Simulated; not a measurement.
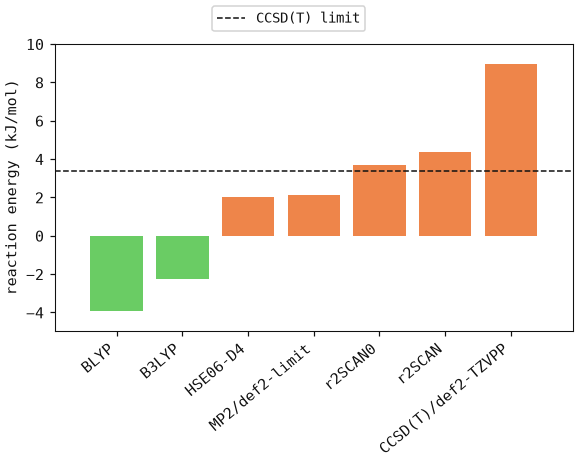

Electronic reaction energy of BNH₃TeF (NB(F)[TeH]) + PH₃ (P) → PH₃Te (P[TeH]) + BNH₃F (NBF) (SMILES in brackets) at several levels (functionals in def2-TZVPP unless a basis is named), isolated molecules at PBE0-D4 triple-zeta geometries, minima by their frequencies, no zero-point or thermal terms. The line is frozen-core CCSD(T) at the basis limit (MP2 extrapolated from triple and quadruple zeta, plus CCSD(T) less MP2 in a smaller set). No dispersion term is added to BLYP, B3LYP, r2SCAN0 and r2SCAN. The distance of CCSD(T)/def2-TZVPP to the limit includes basis error. Core potentials past Kr. The limit lies 5.6 kJ/mol from CCSD(T)/def2-TZVPP, so the line itself is uncertain by a part of that.

**What range do the values span, the line included?**

From −3.9 kJ/mol (BLYP) to 9.0 kJ/mol (CCSD(T)/def2-TZVPP).

**Which level comes closest to the line (CCSD(T) limit), and which misses most?**

Closest r2SCAN0 (3.7 kJ/mol), against 3.4 kJ/mol; farthest BLYP (−3.9 kJ/mol).

Known limits of this run: outer-core shells are correlated without core-valence functions, which makes the correlated values less sure; spin-orbit coupling is left out, and with Te it can shift these values.
